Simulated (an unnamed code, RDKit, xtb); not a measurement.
# Isomers of C6H4N2O, a sample narrowed down

Which of a sample of isomers of C6H4N2O is the most stable in the gas at 298.15 K, and what are its properties? The sample is small against all isomers, and the most stable one of this formula need not be in it.

Plan: many cheap relaxations first (GFN2-xTB), then density-functional screening, relaxation at PBE0-D3(BJ)/def2-SVP, vibrations (at GFN2-xTB) and a final energy. The numbers are computed, not measured.

## Step 1: Possible bonding patterns

Isomers were taken from a list of plausible structures; this is a sample, not all of them. That gives 14 candidates, of which 1 could not be built in three dimensions.

| label | SMILES | spin |
| --- | --- | --- |
| c253 | C#CC(=O)/N=C(\C)C#N | singlet |
| c330 | C#CC(=C)c1ncon1 | singlet |
| c465 | C#Cc1cnn(C=O)c1 | singlet |
| c507 | C=C(C=O)C(C#N)C#N | singlet |
| c552 | C=NC1=C[C@]1(C#N)C=O | singlet |
| c573 | N#C/C=C(/C=O)CC#N | singlet |
| c720 | C=Nc1occc1C#N | singlet |
| c765 | C#CC(=O)/N=C(/C)C#N | singlet |
| c792 | c1cnc2ocnc2c1 | singlet |
| c806 | C=N[C@H](C#N)C#CC=O | singlet |
| c826 | N#C/C=C(\C=O)CC#N | singlet |
| c884 | N#CC1=CC/1=C/NC=O | singlet |
| c964 | C#C/C(CC#N)=N\C=O | singlet |

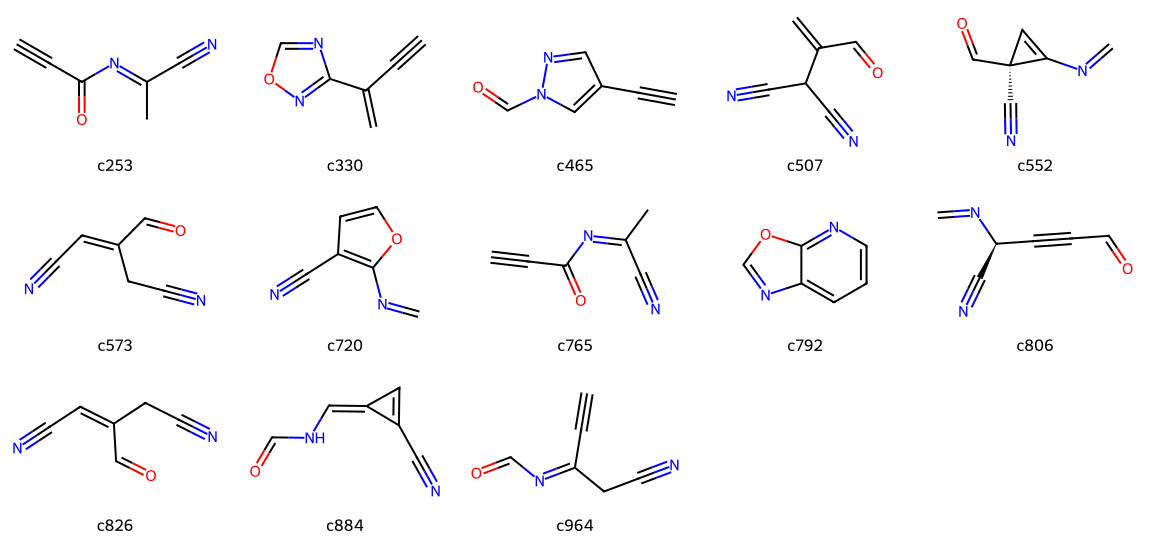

Structural formulas of the candidates.

Candidates are built by distance geometry, with a force field where one applies, in up to four conformers (letters a to d).

## Step 2: First filter: tight binding

All 29 starts are relaxed the same way. One of them, c330a (taken from a list of plausible isomers, embedded by distance geometry and MMFF94), in full:

Contents of start.xyz:

```xyz
13
c330a
C      1.157339     2.367184    -2.610770
C      0.969614     2.011224    -1.495614
C      0.768712     1.498405    -0.212901
C      0.081890     2.226768     0.656774
C      1.268712     0.176153     0.158525
C      1.713075    -1.480496     1.331956
N      1.096881    -0.360751     1.391850
N      2.009761    -0.635790    -0.689528
O      2.225309    -1.756091     0.136177
H      1.351138     2.800038    -3.626778
H     -0.312866     3.224322     0.374968
H     -0.160587     1.902771     1.666963
H      1.782403    -2.225255     2.069159
```

The run is started by

```
xtb start.xyz --gfn 2 --opt
```

The log of the run (excerpt; [...] marks lines left out):

```text
* xtb version 6.7.1
[...]
          :  # basis functions                  40          :
[...]
          :  # electrons                        44          :
[...]
          :  Hamiltonian                  GFN2-xTB          :
[...]
          :  net charge                          0          :
          :  unpaired electrons                  0          :
[...]
   *** convergence criteria satisfied after 13 iterations ***
[...]
   *** GEOMETRY OPTIMIZATION CONVERGED AFTER 12 ITERATIONS ***
[...]
   *** convergence criteria satisfied after 3 iterations ***
[...]
         ::                     SUMMARY                     ::
         :::::::::::::::::::::::::::::::::::::::::::::::::::::
         :: total energy             -24.662113807537 Eh    ::
         :: gradient norm              0.000983566647 Eh/a0 ::
         :: HOMO-LUMO gap              3.296518292587 eV    ::
         ::.................................................::
         :: SCC energy               -25.058888550591 Eh    ::
         :: -> isotropic ES            0.021414550391 Eh    ::
         :: -> anisotropic ES          0.003428203334 Eh    ::
         :: -> anisotropic XC          0.026532641894 Eh    ::
         :: -> dispersion             -0.010140966578 Eh    ::
         :: repulsion energy           0.396774743054 Eh    ::
         :: add. restraining           0.000000000000 Eh    ::
         :: total charge              -0.000000000000 e     ::
         :::::::::::::::::::::::::::::::::::::::::::::::::::::
[...]
        22        2.0000           -0.4054058             -11.0317 (HOMO)
        23                         -0.2842610              -7.7351 (LUMO)
[...]
     #   Z          covCN         q      C6AA      α(0)
     1   6          1.909    -0.085    33.448     9.340
     2   6          1.983    -0.012    31.372     9.045
     3   6          2.945     0.037    27.167     8.549
     4   6          2.857    -0.072    29.798     8.947
     5   6          3.200     0.170    23.853     7.959
     6   6          3.143     0.200    23.539     7.939
     7   7          1.859    -0.274    27.973     7.839
     8   7          1.981    -0.142    24.820     7.388
     9   8          1.827    -0.109    15.946     5.392
    10   1          0.928     0.090     1.874     2.141
    11   1          0.926     0.058     2.219     2.329
    12   1          0.926     0.071     2.074     2.252
    13   1          0.926     0.068     2.110     2.271
[...]
molecular dipole:
                 x           y           z       tot (Debye)
 q only:       -0.254       0.334       0.235
   full:       -0.177       0.089       0.360       1.044
molecular quadrupole (traceless):
[...]
          | TOTAL ENERGY              -24.662113807537 Eh   |
          | GRADIENT NORM               0.000983566647 Eh/α |
          | HOMO-LUMO GAP               3.296518292587 eV   |
           -------------------------------------------------
[...]
```

## Step 3: What the search left

29 of the 29 relaxations converged; 2 ended on a minimum already found. 27 distinct structures remain, the lowest 22 here:

| label | start | SMILES after | spin | energy (kcal/mol) |
| --- | --- | --- | --- | --- |
| c792a | drawn | c1cnc2ocnc2c1 | singlet | 0.0 |
| c720a | drawn | C=Nc1occc1C#N | singlet | 49.2 |
| c465a | drawn | C#Cc1cnn(C=O)c1 | singlet | 58.6 |
| c465b | drawn | C#Cc1cnn(C=O)c1 | singlet | 62.4 |
| c826b | drawn | N#C/C=C(\C=O)CC#N | singlet | 84.2 |
| c826a | drawn | N#C/C=C(\C=O)CC#N | singlet | 84.3 |
| c573a | drawn | N#C/C=C(/C=O)CC#N | singlet | 84.7 |
| c573b | drawn | N#C/C=C(/C=O)CC#N | singlet | 84.8 |
| c330a | drawn | C#CC(=C)c1ncon1 | singlet | 85.3 |
| c330b | drawn | C#CC(=C)c1ncon1 | singlet | 85.7 |
| c826d | drawn | N#C/C=C(\C=O)CC#N | singlet | 87.2 |
| c826c | drawn | N#C/C=C(\C=O)CC#N | singlet | 87.3 |
| c507a | drawn | C=C(C=O)C(C#N)C#N | singlet | 90.0 |
| c964a | drawn | C#C/C(CC#N)=N\C=O | singlet | 90.7 |
| c964b | drawn | C#C/C(CC#N)=N\C=O | singlet | 91.2 |
| c507c | drawn | C=C(C=O)C(C#N)C#N | singlet | 92.2 |
| c253a | drawn | C#CC(=O)/N=C(\C)C#N | singlet | 92.4 |
| c765a | drawn | C#CC(=O)/N=C(/C)C#N | singlet | 92.4 |
| c507b | drawn | C=C(C=O)C(C#N)C#N | singlet | 92.4 |
| c507d | drawn | C=C(C=O)C(C#N)C#N | singlet | 92.5 |
| c884a | drawn | N#CC1=CC/1=C/NC=O | singlet | 103.2 |
| c884b | drawn | N#CC1=CC/1=C/NC=O | singlet | 105.9 |

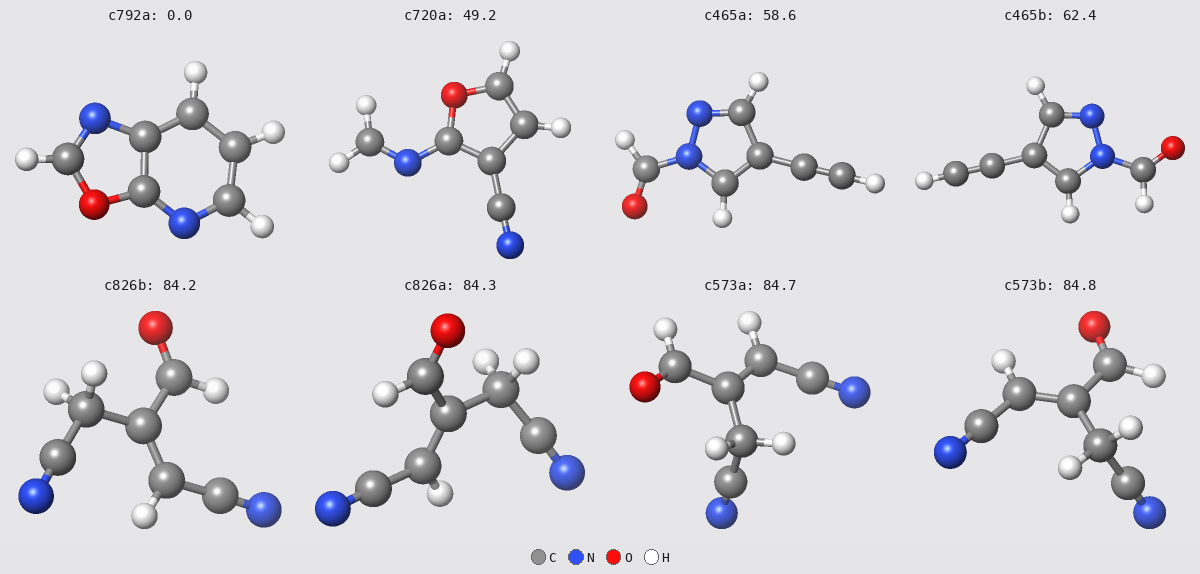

The 8 lowest minima that did not fall apart, with their GFN2-xTB energies in kcal/mol.

## Step 4: Second filter: single points

A choice of the minima (the low ones first, few conformers of a pattern, up to a cap) and the lowest that fell apart get a single point at r2SCAN-D4/def2-SVP on the tight-binding geometry, and one at HF/STO-3G for comparison. The lowest singlets are also tried as triplets at the same geometry (label ending in t). The first, c792a:

Contents of input.yaml:

```yaml
crystal:
  periodic: [false, false, false]
  atoms:
    - {symbol: C, position_ang: [-0.257142, 1.470356, -1.160798]}
    - {symbol: C, position_ang: [-0.440113, 0.088689, -1.087505]}
    - {symbol: C, position_ang: [1.330067, -0.156470, 0.227876]}
    - {symbol: C, position_ang: [3.051474, 0.242650, 1.411615]}
    - {symbol: C, position_ang: [1.618173, 1.228904, 0.229832]}
    - {symbol: C, position_ang: [0.792603, 2.077281, -0.493144]}
    - {symbol: N, position_ang: [0.334437, -0.739329, -0.404960]}
    - {symbol: N, position_ang: [2.736089, 1.420184, 1.009713]}
    - {symbol: O, position_ang: [2.262236, -0.766923, 0.991167]}
    - {symbol: H, position_ang: [-0.944909, 2.062313, -1.743676]}
    - {symbol: H, position_ang: [-1.259968, -0.385540, -1.607682]}
    - {symbol: H, position_ang: [3.882926, 0.002701, 2.045750]}
    - {symbol: H, position_ang: [0.964645, 3.141208, -0.526853]}
basis:
  gaussian:
    orbitals: def2-SVP
hamiltonian:
  xc: r2scan
  dispersion: d4
scf:
  lower_state_search: "off"
```

The run is started by

```
dft run input.yaml --threads 4 --pin off --max-ram 7830MiB --events-out events.jsonl --progress --plain --runs-dir runs
```

The log of the run (excerpt; [...] marks lines left out):

```text
Warning: RAYON_NUM_THREADS=4 ignored (pool sized by the plan → 4); use --threads N
Functional definition: r2SCAN
  name "r2SCAN"
[...]
1667 factors; their error is unknown
[...]
mean field -11299.02924295 eV, -415.2316659213 hartree, gradient 2.3e-6 eV, S^2 0.000000; 0 other end points of the search recorded, 0 dependent functions left out
reference -11299.02925195 eV, -415.2316662522 hartree; 31, 31 occupied and 115, 115 virtual orbitals, 1667 factors
Total energy: -11299.13286377 eV, -415.2354739164 hartree
Checks for a lower state left out: stability, starts, cluster_reference, orbital_swaps, neighbouring_geometries, increment
```

Wall time 3.6 s (4 threads of Arm Neoverse N1, shared host); peak memory 0.19 GiB.

Relative energies in kcal/mol, each column from its lowest structure that stays in one piece:

| label | SMILES | spin | GFN2-xTB | HF/STO-3G | r2SCAN-D4/def2-SVP |
| --- | --- | --- | --- | --- | --- |
| c792a | c1cnc2ocnc2c1 | singlet | 0.0 | 0.0 | 0.0 |
| c720a | C=Nc1occc1C#N | singlet | 49.2 | 43.4 | 41.3 |
| c465a | C#Cc1cnn(C=O)c1 | singlet | 58.6 | 76.8 | 56.6 |
| c465b | C#Cc1cnn(C=O)c1 | singlet | 62.4 | 79.7 | 61.2 |
| c792at | c1cnc2ocnc2c1 | triplet | – | – | 85.8 |
| c720at | C=Nc1occc1C#N | triplet | – | – | 99.5 |
| c465at | C#Cc1cnn(C=O)c1 | triplet | – | – | 135.0 |

## Step 5: Refinement at PBE0-D3(BJ)/def2-SVP

3 candidates are relaxed at PBE0-D3(BJ)/def2-SVP (chosen among the lowest in one piece). The first, c792a:

Edit input.yaml of step 4 so:

```diff
@@ -9,4 +9,4 @@
     - {symbol: C, position_ang: [0.792603, 2.077281, -0.493144]}
-    - {symbol: N, position_ang: [0.334437, -0.739329, -0.404960]}
-    - {symbol: N, position_ang: [2.736089, 1.420184, 1.009713]}
+    - {symbol: "N", position_ang: [0.334437, -0.739329, -0.404960]}
+    - {symbol: "N", position_ang: [2.736089, 1.420184, 1.009713]}
     - {symbol: O, position_ang: [2.262236, -0.766923, 0.991167]}
@@ -19,6 +19,9 @@
     orbitals: def2-SVP
+total_charge: 0
 hamiltonian:
-  xc: r2scan
-  dispersion: d4
+  xc: pbe0
+  dispersion: d3bj
 scf:
   lower_state_search: "off"
+relax:
+  f_tol: 0.006
```

The run is started by

```
dft run input.yaml --threads 4 --pin off --max-ram 7830MiB --events-out events.jsonl --progress --plain --runs-dir runs
```

The log of the run (excerpt; [...] marks lines left out):

```text
Warning: RAYON_NUM_THREADS=4 ignored (pool sized by the plan → 4); use --threads N
[...]
Functional definition: PBE0
  name "PBE0"
[...]
1693 factors; integrals over basis functions are off by at most 3.1e-4 eV
[...]
mean field -11292.56923464 eV, -414.9942649945 hartree, gradient 3.2e-6 eV, S^2 0.000000; 0 other end points of the search recorded, 0 dependent functions left out
[...]
reference -11292.56926026 eV, -414.9942659360 hartree; 31, 31 occupied and 115, 115 virtual orbitals, 1693 factors
relax step   1: F+E_penalty+E_count = -11292.88346158 eV  Δ(F+E_penalty+E_count) = +0.000e0 eV  max|allowed force component| = 7.915e-1 eV/Å  Δτ_max = 0.0000 Å  (19 SCF iters, accepted)
[...]
relax step   4: F+E_penalty+E_count = -11292.93201316 eV  Δ(F+E_penalty+E_count) = -3.352e-4 eV  max|allowed force component| = 2.535e-2 eV/Å  Δτ_max = 0.0051 Å  (15 SCF iters, accepted)
[...]
Atom 4 at     1.626141     1.232760     0.234678 Å, force     0.001030     0.000873     0.000907 eV/Å
Atom 5 at     0.793680     2.080961    -0.492264 Å, force     0.003626     0.000451     0.002345 eV/Å
Atom 6 at     0.346502    -0.747947    -0.394670 Å, force    -0.001061    -0.000882    -0.001291 eV/Å
Atom 7 at     2.750100     1.435289     1.016123 Å, force    -0.000230     0.001438    -0.001055 eV/Å
Atom 8 at     2.262043    -0.757947     0.989787 Å, force    -0.001383    -0.005040    -0.000999 eV/Å
Atom 9 at    -0.961353     2.059888    -1.755796 Å, force     0.000115     0.000745    -0.000584 eV/Å
Atom 10 at    -1.278204    -0.390787    -1.620691 Å, force    -0.000351    -0.002107     0.000244 eV/Å
Atom 11 at     3.889540    -0.037363     2.057769 Å, force     0.000874    -0.000521     0.000554 eV/Å
Atom 12 at     0.964316     3.158444    -0.529194 Å, force    -0.001072    -0.000236    -0.000521 eV/Å
Dipole moment:    -0.062148     0.229450    -0.078937 e Å
Checks for a lower state left out: stability, starts, cluster_reference, orbital_swaps, neighbouring_geometries, increment
```

It took 21 s on 4 threads of Arm Neoverse N1, shared host; peak memory 0.39 GiB.

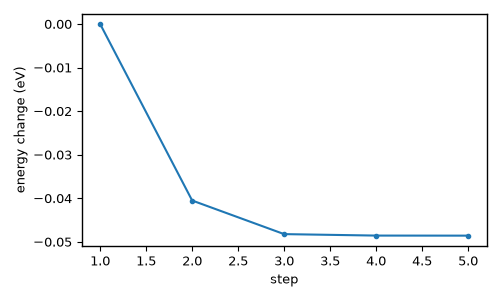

Energy along the run, all evaluated steps.

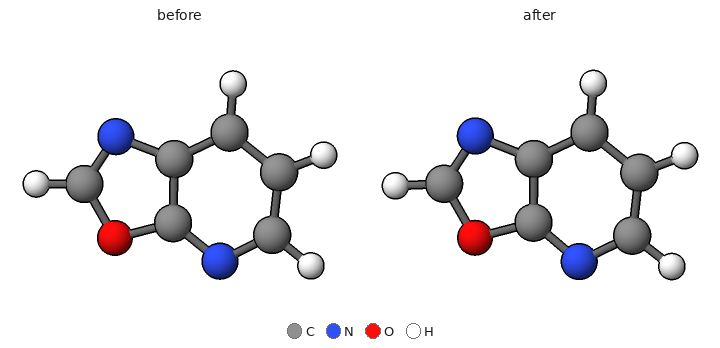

Before and after, at one scale.

After the run. Bond lengths: C1–C2 1.405 Å, C3–C5 1.404 Å, C1–C6 1.394 Å, C5–C6 1.393 Å, C2–N7 1.335 Å, C3–N7 1.308 Å, C4–N8 1.288 Å, C5–N8 1.384 Å, C3–O9 1.360 Å, C4–O9 1.352 Å, C1–H10 1.092 Å, C2–H11 1.095 Å, C4–H12 1.090 Å, C6–H13 1.092 Å. Some angles: C1–C2–N7 124.2°, C2–C1–C6 120.5°, C3–C5–C6 117.5°, C3–C5–N8 108.8°, C6–C5–N8 133.7°, C5–C3–N7 128.3°, C5–C3–O9 107.0°, N7–C3–O9 124.7°, C1–C6–C5 115.8°, C2–N7–C3 113.6°. A long bond or contact: C1–C3 2.649 Å.

## Step 6: The relaxed candidates

| label | spin | r2SCAN-D4/def2-SVP (kcal/mol) | PBE0-D3(BJ)/def2-SVP, relaxed (kcal/mol) | time |
| --- | --- | --- | --- | --- |
| c792a | singlet | 0.0 | 0.0 | 21 s |
| c720a | singlet | 41.3 | 42.9 | 30 s |
| c465a | singlet | 56.6 | 57.5 | 32 s |

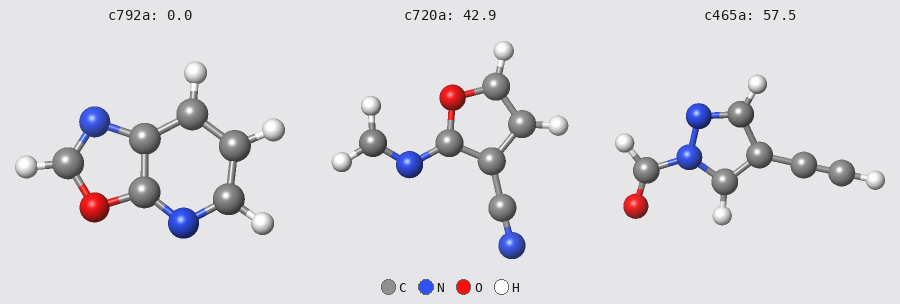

The relaxed structures, with energies at PBE0-D3(BJ)/def2-SVP in kcal/mol.

## Step 7: Harmonic analysis of the finalists

The lowest few in one piece go on as finalists. In this search the thermal terms come from GFN2-xTB at its own nearest minimum. The first, c792a:

Contents of start.xyz:

```xyz
13
c792a
C     -0.262397     1.466477    -1.163288
C     -0.443444     0.075440    -1.087327
C      1.325699    -0.138841     0.221636
C      3.057896     0.249651     1.414571
C      1.626141     1.232760     0.234678
C      0.793680     2.080961    -0.492264
N      0.346502    -0.747947    -0.394670
N      2.750100     1.435289     1.016123
O      2.262043    -0.757947     0.989787
H     -0.961353     2.059888    -1.755796
H     -1.278204    -0.390787    -1.620691
H      3.889540    -0.037363     2.057769
H      0.964316     3.158444    -0.529194
```

The run is started by

```
xtb start.xyz --gfn 2 --ohess tight
```

The log of the run (excerpt; [...] marks lines left out):

```text
* xtb version 6.7.1
[...]
          :  # basis functions                  40          :
[...]
          :  # electrons                        44          :
[...]
          :  Hamiltonian                  GFN2-xTB          :
[...]
          :  net charge                          0          :
          :  unpaired electrons                  0          :
[...]
   *** convergence criteria satisfied after 11 iterations ***
[...]
   *** GEOMETRY OPTIMIZATION CONVERGED AFTER 6 ITERATIONS ***
[...]
   *** convergence criteria satisfied after 3 iterations ***
[...]
         ::                     SUMMARY                     ::
         :::::::::::::::::::::::::::::::::::::::::::::::::::::
         :: total energy             -24.797990198266 Eh    ::
         :: gradient norm              0.000135721702 Eh/a0 ::
         :: HOMO-LUMO gap              2.829867930271 eV    ::
         ::.................................................::
         :: SCC energy               -25.143098738383 Eh    ::
         :: -> isotropic ES            0.026636641621 Eh    ::
         :: -> anisotropic ES          0.003253261570 Eh    ::
         :: -> anisotropic XC          0.017130228011 Eh    ::
         :: -> dispersion             -0.011060972453 Eh    ::
         :: repulsion energy           0.345108540117 Eh    ::
         :: add. restraining           0.000000000000 Eh    ::
         :: total charge               0.000000000000 e     ::
         :::::::::::::::::::::::::::::::::::::::::::::::::::::
[...]
        22        2.0000           -0.3877648             -10.5516 (HOMO)
        23                         -0.2837690              -7.7217 (LUMO)
[...]
molecular dipole:
                 x           y           z       tot (Debye)
 q only:       -0.173       0.399      -0.184
   full:       -0.182       0.397      -0.191       1.211
molecular quadrupole (traceless):
[...]
          | TOTAL ENERGY              -24.797990198268 Eh   |
          | TOTAL ENTHALPY            -24.700224790190 Eh   |
          | TOTAL FREE ENERGY         -24.737105484522 Eh   |
          | GRADIENT NORM               0.000135629149 Eh/α |
[...]
```

## Step 8: Zero-point energy and free-energy terms

As xtb prints them, at 298.15 K, with its own treatment of low modes:

| label | SMILES | spin | lowest mode (cm⁻¹) | zero-point (kcal/mol) | G − E (kcal/mol) |
| --- | --- | --- | --- | --- | --- |
| c792a | c1cnc2ocnc2c1 | singlet | 221 | 57.1 | 38.2 |
| c720a | C=Nc1occc1C#N | singlet | 66 | 54.3 | 33.6 |
| c465a | C#Cc1cnn(C=O)c1 | singlet | 109 | 54.2 | 33.7 |

## Step 9: The final energy

Each finalist gets a single point at CCSD(T)/def2-SVP + MP2/def2-TZVPP - MP2/def2-SVP.

c792a, CCSD(T)/def2-SVP:

Contents of input.yaml:

```yaml
crystal:
  periodic: [false, false, false]
  atoms:
    - {symbol: C, position_ang: [-0.262397, 1.466477, -1.163288]}
    - {symbol: C, position_ang: [-0.443444, 0.075440, -1.087327]}
    - {symbol: C, position_ang: [1.325699, -0.138841, 0.221636]}
    - {symbol: C, position_ang: [3.057896, 0.249651, 1.414571]}
    - {symbol: C, position_ang: [1.626141, 1.232760, 0.234678]}
    - {symbol: C, position_ang: [0.793680, 2.080961, -0.492264]}
    - {symbol: "N", position_ang: [0.346502, -0.747947, -0.394670]}
    - {symbol: "N", position_ang: [2.750100, 1.435289, 1.016123]}
    - {symbol: O, position_ang: [2.262043, -0.757947, 0.989787]}
    - {symbol: H, position_ang: [-0.961353, 2.059888, -1.755796]}
    - {symbol: H, position_ang: [-1.278204, -0.390787, -1.620691]}
    - {symbol: H, position_ang: [3.889540, -0.037363, 2.057769]}
    - {symbol: H, position_ang: [0.964316, 3.158444, -0.529194]}
basis:
  gaussian: {orbitals: def2-SVP}
total_charge: 0
correlation: {method: ccsd_t, frozen_orbitals: {H: 0, "N": 1, O: 1, C: 1}}
```

The run is started by

```
dft run input.yaml --threads 4 --pin off --max-ram 7830MiB --events-out events.jsonl --progress --plain --runs-dir runs
```

The log of the run (excerpt; [...] marks lines left out):

```text
Warning: RAYON_NUM_THREADS=4 ignored (pool sized by the plan → 4); use --threads N
Functional definition: HF
  name "HF"
[...]
1499 factors; integrals over basis functions are off by at most 1.5e-3 eV
[...]
mean field -11237.56033225 eV, -412.9727251183 hartree, gradient 1.9e-6 eV, S^2 0.000000; 0 other end points of the search recorded, 0 dependent functions left out; unrestricted orbitals would lower it
9 core orbitals not correlated: weight in the atoms' cores, before any rotation towards them, 1.000 or more for the frozen orbitals, at most 0.000 for the correlated occupied ones
reference -11237.56033225 eV, -412.9727251183 hartree; 22, 22 occupied and 115, 115 virtual orbitals, 1499 factors
second order -34.28973572 eV of doubles, -0.00000000 eV of singles
cycle   1  -33.80268999 eV  change    4.9e-1 eV  update   1.5e-1
[...]
cycle  10  -35.03714895 eV  change    4.2e-6 eV  update   3.5e-5
perturbative correction -1.56548373 eV, -0.0575304660 hartree
Total energy: -11274.16296493 eV, -414.3178470592 hartree
```

Wall time 68 s (4 threads of Arm Neoverse N1, shared host); peak memory 1.4 GiB.

(Continued in part 2 of 2.)
